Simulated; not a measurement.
## CmP: geometry relaxation

- system: CmP (4 atoms in the cell)
- method: DFT PBEsol, scalar-relativistic, plane waves, PAW, spin-polarised

The structure was built on a prototype by a generator; it need not be a known phase. Figures and captions count atoms from 1; the log counts them from 0 in places.

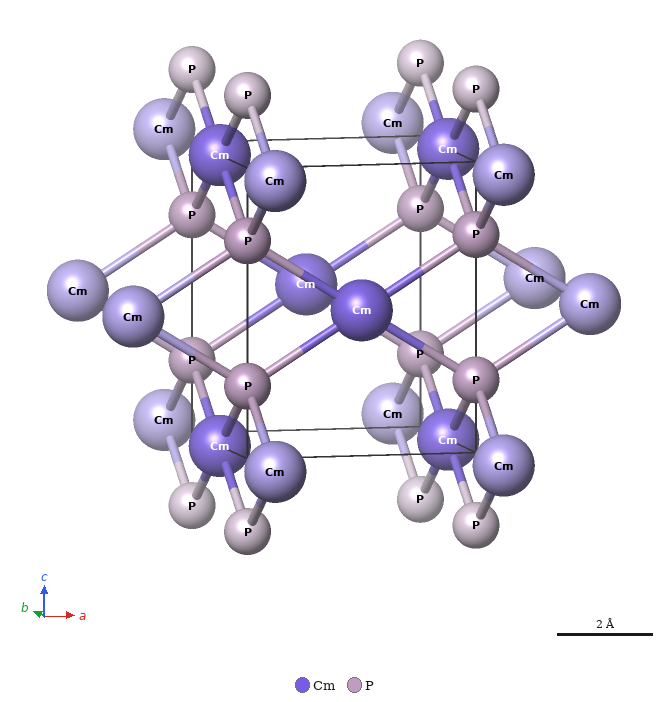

Figure 1. The starting structure (ball-and-stick view of the cell of the calculation, seen slightly off an axis; neighbours outside the cell are drawn fainter).

**Input**
```yaml
crystal:
  lattice:
    - [4.9907895412, 0.0, 0.0]
    - [0.0, 4.9907895412, 0.0]
    - [0.0, 0.0, 6.2135446744]
  atoms:
    - { symbol: Cm, position: [0.0, 0.5, 0.0], spin: 7.32 }
    - { symbol: Cm, position: [0.5, 0.0, 0.5], spin: 7.32 }
    - { symbol: P, position: [0.0, 0.0, 0.25] }
    - { symbol: P, position: [0.0, 0.0, 0.75] }
basis:
  ecutwfc: 420
  ecutrho_ratio: 4
kpoints:
  mp_grid: { grid: [4, 4, 4] }
hamiltonian:
  xc: pbesol
scf:
  occupations: { method: gaussian, width: 0.05 }
  lower_state_search: "off"
output:
  forces: true
  stress: true
  eigenvalues: true
  populations: true
magnetization:
  spin_polarized: true
relax:
  f_tol: 0.04
  max_steps: 40
  cell: { stress_tol: 0.4, fix: [volume] }
checkpoint:
  read: start.run
  write: ck
  compress: false
  write_wavefunctions: false
  write_every: 100000
```

Launched with:
```bash
dft run input.yaml --threads 4 --pin off --max-ram 4096MiB --backend cpu --events-out ev --progress --plain --runs-dir out
```

**What the program printed**
```
Warning: checkpoint.read: spin seed differs: saved f59f4fe4eed4…, current acf84d1f41c4…; the loaded state replaces the seed-built initial guess (but the starting_ns of a DFT+U solve that opens without the state's occupation matrices), so the run may converge into the producing seed's basin, or, where the symmetry group that follows from this deck's starting moments and starting_ns does not hold the saved magnetisation, lose that magnetisation at its first build. Where atoms have moved since the state was saved, this difference can also decide whether moments are moved with them. A self-consistent run of this deck without the state starts from its starting moments and, under a DFT+U term, its starting_ns
Cm: projections on atomic orbitals take those of the free atom [Xe 4f14 5d10] 5f7 6s2 6p6 6d1 7s2, of charge +0.00 (hamiltonian.pseudopotentials.projection_atoms); the dataset's partial waves leave at most 1.5e-4 of an orbital's norm unspanned inside its sphere
Engine: dft, aarch64-unknown-linux-gnu
Pseudopotentials: kind: paw
Pseudopotential: Cm, paw, valence charge 18, recommended cutoff 420 eV (normal), Cm.paw
Pseudopotential: P, paw, valence charge 5, recommended cutoff 420 eV (normal), P.paw
Functional definition: PBEsol
  exchange = pbesol_x
  correlation = pbesol_c
Crystal: 4 atoms, lattice volume = 154.767 Å³
Basis set: ecut = 420 eV, 3065 PW (Γ), exchange–correlation on 72×72×90 points (8 copies of the dense FFT grid, shifted against one another)
Bands: 37, of which v1, the nominal top of the filled ones, is band 23 counted from 1 (22 counted from 0)
Symmetry: 16 space group operations
Space group: P42/mmc (ITA 131), of the structure as read, at distance tolerance 5.4e-5 Å
Magnetic group: BNS 131.435 (UNI 1095), of the structure as read, at distance tolerance 5.4e-5 Å
k-points: 18 of 64
Non-local potential: Cm, projectors of the file, l = 0: 3, l = 1: 2, l = 2: 2, l = 3: 3
Non-local potential: P, projectors of the file, l = 0: 2, l = 1: 2, l = 2: 2
PAW form: soft (Blöchl's): semilocal exchange-correlation on the pseudo side does not see the compensation charge
PAW frozen core: Cm, regenerated for the run's functional, and the local potential with it (the file was generated under x = pbe(κ = 0.804, μ = 0.2195149727645171), c = pbe(β = 0.06672455060314922))
PAW frozen core: P, regenerated for the run's functional, and the local potential with it (the file was generated under x = pbe(κ = 0.804, μ = 0.2195149727645171), c = pbe(β = 0.06672455060314922))
PAW one-centre angular grid: Cm, 590 points (default); XC on 64 Gauss nodes
PAW one-centre angular grid: P, 110 points (default); XC on 64 Gauss nodes
Initial density: read from a saved state, or passed on in memory by an earlier SCF of this step, an earlier step, the calling program or the single point that the run made first
Stability of the state it starts from, as read at its close in the collinear treatment: not read negative (Ritz values of 1 − χ₀K, real part plus size of imaginary part, from 0.57 to 0.66, by its mixing steps under the symmetry group of the SCF that read it); its run was given moments
Starting moments: Σ|m| = 14.64 μB on 2 of 4 sites; this step starts from the density that it was given
Initial wavefunctions: pseudopotential atomic-orbital guess
Functional: x = pbesol(κ = 0.804, μ = 0.12345679012345678), c = pbesol(β = 0.046)
iter 1 solved again at ethr=5.31e-8 eV; its pass at ethr=3.10e-3 eV (dr2=2.44e-5 eV) is discarded
SCF iter   1: F=—  HF=-33468.306491 eV  |F-HF|=—  |Δ(HF+E_count)|=         —  Δρ=2.54e-6 (↑1.06e-6 ↓2.54e-6)  dr2=1.84e-8  dr2_m=2.94e-9  M=14.277 μB ∫|m|=14.538 μB  β_m=0.30  ethr=5.31e-8  ⟨swp⟩=4.4  Hψ=10391  notcnv=0
preconditioner: auto → Kerker (q_TF=auto, 2.229 Å⁻¹)  [metal: Δε(μ)=0.015 eV  Ē_g=4.917 eV  σ=0.050 eV  W_gap=0.16  n_scr=28 (ndim 8)  ℏωp=16.3 eV  f_vac=0.022  D(μ)=6.50/eV (n_scr^D=56)]
spin=Collinear: Kerker preconditioning applied to the charge; magnetization (m = ρ↑ − ρ↓) channel mixes plain (no charge-response kernel on spin).
SCF iter   2: F=-33468.306491 eV  HF=-33468.306491 eV  |F-HF|=2.39e-9  |Δ(HF+E_count)|=   1.46e-8  Δρ=1.86e-6 (↑8.58e-7 ↓1.86e-6)  dr2=9.78e-9  dr2_m=1.65e-9  M=14.277 μB ∫|m|=14.538 μB  ethr=4.00e-11  ⟨swp⟩=8.4  Hψ=5246  notcnv=0
SCF 1 converged in 2 iterations: F = -33468.306491 eV  dr2 = 9.78e-9
  greatest PAW one-centre occupation: 0.994 electrons in one spin orbital (limit 2), on the Cm atom at site 1 (counted from 0), in its partial waves of l = 0
relax step   1: F+E_penalty+E_count = -33468.30649071 eV  Δ(F+E_penalty+E_count) = +0.000e0 eV  max|allowed force component| = 2.082e-17 eV/Å  Δτ_max = 0.0000 Å  P = -7.506 GPa  Ω = 154.767 Å³  fix = [volume]  reactions: volume -7.506 GPa  (2 SCF iters, dr2 threshold 1.00e-7 eV, accepted)
Initial density: handed on by an earlier stage of this run
Initial wavefunctions: pseudopotential atomic-orbital guess (no wavefunctions were taken with the density)
iter 1 solved again at ethr=5.38e-8 eV; its pass at ethr=3.10e-3 eV (dr2=2.48e-5 eV) is discarded
SCF iter   1: F=—  HF=-33468.306491 eV  |F-HF|=—  |Δ(HF+E_count)|=         —  Δρ=1.52e-6 (↑9.49e-7 ↓1.52e-6)  dr2=6.98e-9  dr2_m=1.46e-9  M=14.277 μB ∫|m|=14.538 μB  β_m=0.30  ethr=5.38e-8  ⟨swp⟩=4.4  Hψ=10391  notcnv=0
spin=Collinear: Kerker preconditioning applied to the charge; magnetization (m = ρ↑ − ρ↓) channel mixes plain (no charge-response kernel on spin).
SCF iter   2: F=—  HF=-33468.306491 eV  |F-HF|=—  |Δ(HF+E_count)|=   1.76e-7  Δρ=1.47e-6 (↑7.75e-7 ↓1.47e-6)  dr2=6.20e-9  dr2_m=1.08e-9  M=14.277 μB ∫|m|=14.538 μB  β_m=0.65  ethr=1.52e-11  ⟨swp⟩=3.6  Hψ=2912  notcnv=0
SCF iter   3: F=—  HF=-33468.306491 eV  |F-HF|=—  |Δ(HF+E_count)|=   2.79e-9  Δρ=8.92e-7 (↑8.13e-7 ↓8.92e-7)  dr2=5.58e-9  dr2_m=1.05e-10  M=14.277 μB ∫|m|=14.538 μB  β_m=0.54  ethr=1.35e-11  ⟨swp⟩=2.0  Hψ=2051  notcnv=0
SCF iter   4: F=-33468.306491 eV  HF=-33468.306491 eV  |F-HF|=6.62e-10  |Δ(HF+E_count)|=  1.38e-10  Δρ=5.24e-7 (↑5.24e-7 ↓4.43e-7)  dr2=2.13e-9  dr2_m=1.04e-10  M=14.277 μB ∫|m|=14.538 μB  ethr=5.57e-12  ⟨swp⟩=5.3  Hψ=4774  notcnv=0
SCF 2 converged in 4 iterations: F = -33468.306491 eV  dr2 = 2.13e-9
relax step   2: F+E_penalty+E_count = -33468.30649072 eV  Δ(F+E_penalty+E_count) = -4.788e-9 eV  max|allowed force component| = 1.041e-17 eV/Å  Δτ_max = 0.0000 Å  P = -7.506 GPa  Ω = 154.767 Å³  fix = [volume]  reactions: volume -7.506 GPa  stress off target by 3.57e-1 GPa on what of the cell is left free  SCF on the basis re-selected at this cell (its energy is not comparable with the rows above)  (4 SCF iters)
basis re-selected at this cell: Δ(F+E_penalty+E_count) = -4.788e-9 eV, ΔP = +0.000 GPa vs the last step (what re-selecting the basis moved, of the pressure what is left beyond the Pulay correction that the steps carried, after the strain that the cell walked since its last selection, with what the two solves' SCF thresholds leave and, on support functions, any second-order correction that the steps lacked; it is no measure of the basis error at this ecutwfc). This SCF's stress stands 3.57e-1 GPa from its target on what of the cell is left free (relax.cell.stress_tol is 4.00e-1 GPa) and its largest allowed force component is 1.04e-17 eV/Å (relax.f_tol is 4.00e-2 eV/Å): within both
SCF converged after 4 iterations
Magnetization: 14.2772 μB (30.1386 up, 15.8614 down)
Absolute magnetization: 14.5377 μB (∫|ρ↑−ρ↓|, with the PAW one-centre terms)
Spin contamination: 0.1429 ħ² per cell (⟨S²⟩ above its minimum at these occupations)
Per-site moments (μB) at R_I (Å): [(6.658877051240512, 1.2124976787851416), (6.6588770512405135, 1.2124976787851416), (-0.057876114093310435, 1.2124976787851416), (-0.057876114093310504, 1.2124976787851416)]
Free energy (F): -33468.306491 eV
Harris-Foulkes:  -33468.306491 eV  (|F-HF|=6.62e-10)
Internal energy: -33468.298368 eV  (E = F + TS)
E sigma→0 (E₀):  -33468.302429 eV
Entropy (-TS):   -0.008122 eV (-2.031 meV/atom)
Fermi energy:    6.651696 eV
--- Per-component energies (eV) ---
  E_band       = -251.828656
  E_kinetic    = 837.024152
  E_local      = -5281.387179  (includes V_loc(G=0)·N_el)
  E_nonlocal   = 1651.776182
  E_hartree    = 2010.781538
  E_xc         = -461.175967
  E_vxc        = -491.213132  (∫ρ·V_xc dr)
  E_paw        = -28530.817406  (= ΣΔE_a)
  E_vpaw       = -989.589500  (= ΣTr[D̂ρ^β])
  E_aug_tail   = 0.000009  (compensation charges beyond the density's cutoff)
  E_ewald      = -3695.095166
  E_core_change = 0.595469  (= ΣΔE_core)
  E_smearing   = -0.008122  (= −TS)
  E_closure    = 0.000000  (closes the sum)
  Σ components = -33468.306491   (vs F -33468.306491, Δ=0.00e0)
--- Forces (eV/Å), atoms counted from 1 ---
  atom   1  Cm     0.00000000     0.00000000     0.00000000
  atom   2  Cm     0.00000000     0.00000000     0.00000000
  atom   3  P      0.00000000     0.00000000     0.00000000
  atom   4  P      0.00000000     0.00000000     0.00000000
  max |Σ_I F_I| component: 1.39e-17 eV/Å
--- Stress (GPa, compression-positive) ---
       -7.684589       0.000000       0.000000
        0.000000      -7.684589       0.000000
        0.000000       0.000000      -7.148498
  P = ⅓ Tr σ = -7.5059 GPa (-75.059 kbar)
--- Band table (eV; the first three rows and the last of 36) ---
  k-point 0 ↑: bands = ["-45.5754", "-45.5744", "-15.7189", "-15.7189", "-15.5413", "-15.4705", "-15.3805", "-15.3805", "-3.7619", "-1.5744", "2.2376", "3.2019", "3.2019", "3.2812", "3.2973", "3.3092", "3.3092", "3.3719", "3.4244", "3.4244", "3.4645", "3.5171", "3.5544", "3.5544", "3.8031", "4.4684", "4.4684", "4.6306", "5.5295", "5.5295", "6.9353", "8.0484", "8.4936", "8.8336", "9.2450", "9.2450", "9.5686"]
  k-point 1 ↑: bands = ["-45.5752", "-45.5746", "-15.7184", "-15.7184", "-15.5316", "-15.4815", "-15.3809", "-15.3809", "-3.5423", "-2.0798", "2.8762", "3.2075", "3.2075", "3.2830", "3.2898", "3.3072", "3.3072", "3.3841", "3.4074", "3.4074", "3.4495", "3.4924", "3.5484", "3.5484", "4.0131", "4.4092", "4.4092", "4.9137", "5.6251", "5.6251", "6.6642", "7.4734", "8.1131", "8.2246", "9.2849", "9.3422", "9.3666"]
  k-point 2 ↑: bands = ["-45.5749", "-45.5749", "-15.7180", "-15.7180", "-15.5071", "-15.5071", "-15.3813", "-15.3813", "-2.9248", "-2.9248", "3.2147", "3.2147", "3.2754", "3.2754", "3.3036", "3.3036", "3.3888", "3.3888", "3.4011", "3.4011", "3.4153", "3.4153", "3.5434", "3.5434", "4.3611", "4.3611", "5.3656", "5.3656", "5.6915", "5.6915", "5.7075", "5.7075", "8.7000", "8.7000", "8.7024", "8.7024", "9.5471"]
  k-point 17 ↓: bands = ["-41.9207", "-41.9207", "-12.9940", "-12.9940", "-12.8571", "-12.8571", "-12.8217", "-12.8217", "-2.3967", "-2.3967", "3.9146", "3.9146", "4.5246", "4.5246", "5.4256", "5.4256", "7.0408", "7.0408", "7.1154", "7.1154", "7.1672", "7.1672", "7.1770", "7.1770", "7.2143", "7.2143", "7.2787", "7.2787", "7.6406", "7.6406", "7.6873", "7.6873", "9.7267", "9.7267", "10.4541", "10.4541", "10.9444"]
--- Relaxed structure (1 steps of the walk, 1 accepted, 1 SCFs on fresh bases) ---
  F+E_penalty+E_count = -33468.30649072 eV   max|allowed force component| = 1.041e-17 eV/Å   (the final SCF, on the basis selected at the relaxed cell)
  cell:  # Å, volume = 154.7668 Å³
    - [4.9907895412, 0.0, 0.0]
    - [0.0, 4.9907895412, 0.0]
    - [0.0, 0.0, 6.2135446744]
  atoms:
    - { symbol: Cm, position: [0.0, 0.49999999999999994, 0.0] }
    - { symbol: Cm, position: [0.49999999999999994, 0.0, 0.49999999999999994] }
    - { symbol: P, position: [0.0, 0.0, 0.24999999999999997] }
    - { symbol: P, position: [0.0, 0.0, 0.75] }
--- Löwdin populations: 4 sites ---
  site symbol       q [e]    m [muB]
     0     Cm     17.5992     7.1922
     1     Cm     17.5992     7.1922
     2      P      5.3264    -0.0814
     3      P      5.3264    -0.0814
  spilling = 0.003234 (of n_electrons = 46.000000)
```

**File populations.tsv**
```
# site	symbol	l	j	q_up	q_dn
# orbitals = lowdin
# n_electrons = 46.000000
# spilling = 0.003234
# projection_atom_Cm: [Xe 4f14 5d10] 5f7 6s2 6p6 6d1 7s2
0	Cm	0_6S	-	0.990896	0.992448
0	Cm	0_7S	-	0.378389	0.288666
0	Cm	1_6P	-	2.992841	2.986915
0	Cm	2_6D	-	1.057472	0.656261
0	Cm	3_5F	-	6.976132	0.279223
1	Cm	0_6S	-	0.990896	0.992448
1	Cm	0_7S	-	0.378389	0.288666
1	Cm	1_6P	-	2.992841	2.986915
1	Cm	2_6D	-	1.057472	0.656261
1	Cm	3_5F	-	6.976132	0.279223
2	P	0_3S	-	0.784656	0.790479
2	P	1_3P	-	1.837826	1.913422
3	P	0_3S	-	0.784656	0.790479
3	P	1_3P	-	1.837826	1.913422
```

**Trajectory as extended XYZ (Å, eV, eV/Å), 2 frames, from step=1 to step=2**
```
4
Lattice="4.9908 0.0000 0.0000 0.0000 4.9908 0.0000 0.0000 0.0000 6.2135" Properties=species:S:1:pos:R:3:forces:R:3 step=1 energy=-33468.30649 pressure_GPa=-7.51
Cm    0.0000    2.4954    0.0000    0.0000   0.0000   0.0000
Cm    2.4954    0.0000    3.1068    0.0000   0.0000   0.0000
P     0.0000    0.0000    1.5534    0.0000   0.0000   0.0000
P     0.0000    0.0000    4.6602    0.0000   0.0000   0.0000
4
Lattice="4.9908 0.0000 0.0000 0.0000 4.9908 0.0000 0.0000 0.0000 6.2135" Properties=species:S:1:pos:R:3:forces:R:3 step=2 energy=-33468.30649 pressure_GPa=-7.51
Cm    0.0000    2.4954    0.0000    0.0000   0.0000   0.0000
Cm    2.4954    0.0000    3.1068    0.0000   0.0000   0.0000
P     0.0000    0.0000    1.5534    0.0000   0.0000   0.0000
P     0.0000    0.0000    4.6602    0.0000   0.0000   0.0000
```

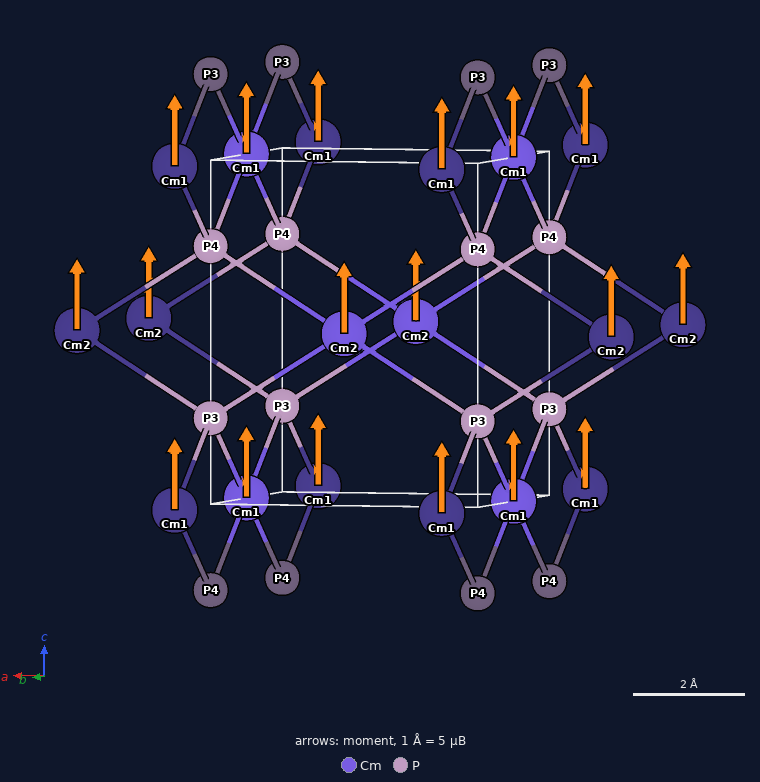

Figure 2. Magnetic moments of the sites as orange arrows (ball-and-stick view of the cell of the calculation, seen at an oblique angle; neighbours outside the cell are drawn fainter; atoms are numbered from 1 in the order of the input); small moments hardly show. The run is collinear, so the axis drawn is arbitrary. Site moments: Cm1, Cm2 (6.66 μB); P3, P4 (−0.06 μB). They are counted near the atoms and needn't add up to the moment of the cell.

**Summary**

- outcome: converged
- space group (tolerance 0.01 Å): P4₂/mmc (131)
- electrons treated: 46
- free energy: −33468.3065 eV
- Fermi energy: 6.652 eV
- gap on the k-point mesh: none (metallic)
- net moment of the cell: 14.28 μB
- integrated absolute moment: 14.54 μB
- pressure: −7.51 GPa
- final volume: 154.77 Å³
- largest force (length of the vector) at the end: under 0.001 eV/Å
- final cell: a = 4.991 Å, b = 4.991 Å, c = 6.214 Å, α = 90.00°, β = 90.00°, γ = 90.00°
- hardware: 4 threads of an Arm (aarch64) CPU, shared host
- wall time: 7.3 s (CPU time 26 s)
- peak memory: 0.57 GiB

**Remarks**

The electronic state found may not be the lowest one. Spin–orbit coupling is left out, which matters for Cm. The cell is under a tension of 7.5 GPa at this level, so it is not at its equilibrium volume.
